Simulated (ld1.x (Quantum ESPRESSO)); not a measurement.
# Mn: generating and testing an ultrasoft potential

Aim: build the potential from the settings below, then test how well it stands in for the atom: other configurations, scattering, ghost states and the plane-wave cutoff that it needs.

The numbers are computed with ld1.x (Quantum ESPRESSO) 7.5 (LDA (PW92), scalar-relativistic, spin-unpolarised reference atom).

## (1) Settings

Typed settings, in words:

* element: manganese (Mn, Z = 25)
* type: ultrasoft
* frozen core: [Ne]
* valence charge: 15
* reference configuration: 3s2 3p6 3d5 4s2 4p0
* partial waves: 3s (bound): rcut 1.50, rcutus 1.70 bohr; 4s (bound): rcut 1.50, rcutus 1.70 bohr; 3p (bound): rcut 1.30, rcutus 1.50 bohr; 4p (bound, empty): rcut 1.30, rcutus 1.50 bohr; 3d (bound): rcut 0.95, rcutus 1.15 bohr; 3d channel at 1.25 Ry: rcut 0.95, rcutus 1.15 bohr
* local potential: all-electron potential smoothed inside 1.15 bohr (lloc = -1)
* core correction: not asked for
* augmentation charge: built from norm-conserving waves at rcut, not smoothed further

The nodes and maxima of the atom's own shells, from an earlier all-electron run, set the scale for the radii.

All-electron outer shells of the reference configuration (LDA (PW92), scalar-relativistic, ld1.x):

```json
{"shell": "2s", "level (eV)": "-742.20", "outermost node (bohr)": "0.08", "outermost maximum (bohr)": "0.23"}
{"shell": "2p", "level (eV)": "-629.76", "outermost node (bohr)": "–", "outermost maximum (bohr)": "0.19"}
{"shell": "3s", "level (eV)": "-85.41", "outermost node (bohr)": "0.34", "outermost maximum (bohr)": "0.74"}
{"shell": "3p", "level (eV)": "-54.49", "outermost node (bohr)": "0.31", "outermost maximum (bohr)": "0.75"}
{"shell": "3d", "level (eV)": "-7.01", "outermost node (bohr)": "–", "outermost maximum (bohr)": "0.75"}
{"shell": "4s", "level (eV)": "-5.28", "outermost node (bohr)": "1.06", "outermost maximum (bohr)": "2.47"}
{"shell": "4p", "level (eV)": "-1.47", "outermost node (bohr)": "1.16", "outermost maximum (bohr)": "3.38"}
```

## (2) Generating the potential

Mn.in

```
 &input
   title='Mn', zed=25., rel=1, dft='PW', iswitch=3,
   config='[Ar] 3d5 4s2 4p0',
   nld=3, rlderiv=1.85, eminld=-8.0, emaxld=5.0, deld=0.04
 /
 &inputp
   pseudotype=3, tm=.true., lloc=-1, rcloc=1.15,
   nlcc=.false.,
   file_pseudopw='Mn.UPF', file_wfcaegen='ae.wfc', file_wfcncgen='nc.wfc', file_beta='beta', file_chi='chi', file_wfcusgen='us.wfc'
 /
6
3S  1  0   2.00   0.00  1.50  1.70  0.0
4S  2  0   2.00   0.00  1.50  1.70  0.0
3P  2  1   6.00   0.00  1.30  1.50  0.0
4P  3  1   0.00   0.00  1.30  1.50  0.0
3D  3  2   5.00   0.00  0.95  1.15  0.0
3D  3  2   0.00   1.25  0.95  1.15  0.0
 &test
   configts(1)='3s2 3p6 3d5 4s2 4p0'
 /
```

Command:

```bash
$ ld1.x < Mn.in > Mn.out
```

What the program wrote to Mn.out (without the banner and most projector matrices):

```text
     Program LD1 v.7.5
     --------------------------- All-electron run ----------------------------

     Mn
     scalar relativistic calculation

     atomic number is 25.00
     dft =PW   lsd =0 sic =0 latt =0  beta=0.20 tr2=1.0E-14
     Exchange-correlation= PW
                           (   1   4   0   0   0   0   0)
     mesh =1187 r(mesh) = 100.09544 a.u. xmin = -7.00 dx = 0.01250
     1 Ry =  13.60569312 eV, c = 137.03599908

     n l     nl                  e(Ry)          e(Ha)          e(eV)
     1 0     1S 1( 2.00)      -471.4646      -235.7323     -6414.6023
     2 0     2S 1( 2.00)       -54.5507       -27.2753      -742.1997
     2 1     2P 1( 6.00)       -46.2867       -23.1433      -629.7626
     3 0     3S 1( 2.00)        -6.2773        -3.1387       -85.4073
     3 1     3P 1( 6.00)        -4.0049        -2.0025       -54.4897
     3 2     3D 1( 5.00)        -0.5152        -0.2576        -7.0091
     4 0     4S 1( 2.00)        -0.3883        -0.1941        -5.2828
     4 1     4P 1( 0.00)        -0.1081        -0.0540        -1.4703

     final scf error:  1.7E-15 reached in  31 iterations

     Etot =   -2312.282994 Ry,   -1156.141497 Ha,  -31460.212834 eV

     Ekin =    2336.655913 Ry,    1168.327956 Ha,   31791.823283 eV
     Encl =   -5524.265963 Ry,   -2762.132982 Ha,  -75161.467427 eV
     Eh   =     974.776183 Ry,     487.388092 Ha,   13262.505612 eV
     Exc  =     -99.449127 Ry,     -49.724563 Ha,   -1353.074302 eV

     normalization and overlap integrals

     s(1S/1S) =  1.000000  <r> =   0.0610  <r2> =    0.0050  r(max) =   0.0400
     s(2S/2S) =  1.000000  <r> =   0.2801  <r2> =    0.0927  r(max) =   0.2331
     s(2P/2P) =  1.000000  <r> =   0.2474  <r2> =    0.0753  r(max) =   0.1885
     s(3S/3S) =  1.000000  <r> =   0.8532  <r2> =    0.8413  r(max) =   0.7361
     s(3P/3P) =  1.000000  <r> =   0.9054  <r2> =    0.9685  r(max) =   0.7547
     s(3D/3D) =  1.000000  <r> =   1.2224  <r2> =    2.0235  r(max) =   0.7547
     s(4S/4S) =  1.000000  <r> =   3.0688  <r2> =   10.9442  r(max) =   2.4747
     s(4P/4P) =  1.000000  <r> =   4.4068  <r2> =   23.2062  r(max) =   3.3825

     ------------------------ End of All-electron run ------------------------

     --------------------- Generating US pseudopotential ---------------------

      Generating local potential from pseudized AE potential:
      Matching radius rcloc =   1.1500

      Local pseudo, rcloc= 1.140 Estimated cut-off energy=    19.01 Ry

      Wfc   3S  rcut= 1.501  Using Troullier-Martins method
      Wfc-us  3S rcutus= 1.701  Estimated cut-off energy=    19.51 Ry

      Wfc   4S  rcut= 1.501  Using Troullier-Martins method
      Wfc-us  4S rcutus= 1.701  Estimated cut-off energy=    40.36 Ry

      Wfc   3P  rcut= 1.292  Using Troullier-Martins method
      Wfc-us  3P rcutus= 1.501  Estimated cut-off energy=    37.41 Ry

      Wfc   4P  rcut= 1.292  Using Troullier-Martins method
      Wfc-us  4P rcutus= 1.501  Estimated cut-off energy=    70.04 Ry

      Wfc   3D  rcut= 0.957  Using Troullier-Martins method
      Wfc-us  3D rcutus= 1.140  Estimated cut-off energy=    87.40 Ry

      Wfc   3D  rcut= 0.957  Using Troullier-Martins method
      Wfc-us  3D rcutus= 1.140  Estimated cut-off energy=    96.77 Ry

     ------------------- End of pseudopotential generation -------------------

     [... the all-electron block is printed once more ...]


     Computing logarithmic derivative in   1.84484

       Warning: n=1, l=0 expected 0 nodes, found 1
       Setting wfc to zero for this iteration
       (This warning will only be printed once per wavefunction)

       Warning: n=3, l=1 expected 1 nodes, found 2
       Setting wfc to zero for this iteration
       (This warning will only be printed once per wavefunction)

       Zero norm: self consistency problem; state:  5 (l=  1, j=0.0)
     Computing logarithmic derivative in   1.84484
     Computing the partial wave expansion
     R is outside the sphere for l=    0 j= 0.00
     R is outside the sphere for l=    0 j= 0.00
     R is outside the sphere for l=    1 j= 0.00
     R is outside the sphere for l=    1 j= 0.00
     R is outside the sphere for l=    2 j= 0.00
     R is outside the sphere for l=    2 j= 0.00

     ---------------------- Testing the pseudopotential ----------------------

     Mn
     scalar relativistic calculation

     atomic number is 25.00   valence charge is 15.00
     dft =PW   lsd =0 sic =0 latt =0  beta=0.20 tr2=1.0E-14
     mesh =1187 r(mesh) = 100.09544 xmin = -7.00 dx = 0.01250

     n l     nl             e AE (Ry)        e PS (Ry)    De AE-PS (Ry)
     1 0     3S   1( 2.00)       -6.27732       -6.45676        0.17944  !
     2 1     3P   1( 6.00)       -4.00492       -4.18055        0.17563  !
     3 2     3D   1( 5.00)       -0.51516       -0.67921        0.16405  !
     2 0     4S   1( 2.00)       -0.38828       -0.32480       -0.06348  !
     3 1     4P   1( 0.00)       -0.10807       -0.10807        0.00000

     eps = 5.9E-15  iter = 21

     Etot =   -2312.282994 Ry,   -1156.141497 Ha,  -31460.212834 eV
     Etotps =  -208.158409 Ry,    -104.079204 Ha,   -2832.139432 eV

     Ekin =      66.269258 Ry,      33.134629 Ha,     901.639183 eV
     Encl =    -456.503788 Ry,    -228.251894 Ha,   -6211.050450 eV
     Ehrt =     172.981318 Ry,      86.490659 Ha,    2353.530734 eV
     Ecxc =     -21.833419 Ry,     -10.916710 Ha,    -297.058805 eV
     Epseu=      30.928223 Ry,      15.464111 Ha,     420.799905 eV

     ---------------------- End of pseudopotential test ----------------------
```

It took 1.8 s on 1 thread of Neoverse-V2, shared host. (Generation and the later configuration tests together.)

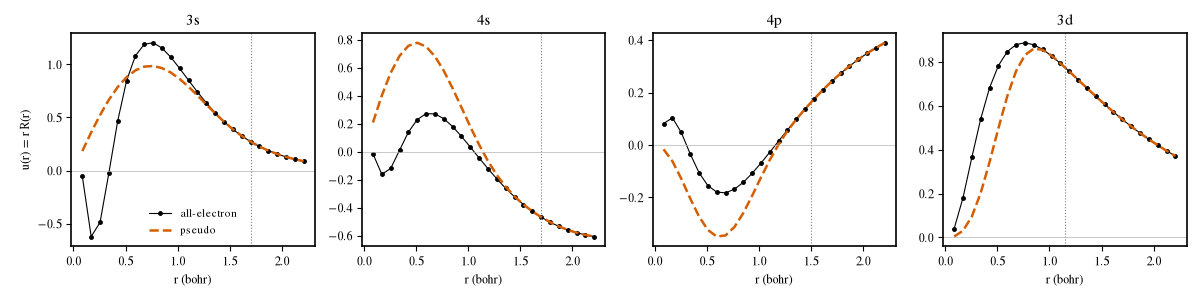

Bound waves of the atom and their pseudo partners (3s, 4s, 4p, 3d), with the matching radii dotted. The curves join 26 sampled radii, too few to resolve the innermost nodes.

(Continued in part 2 of 2.)
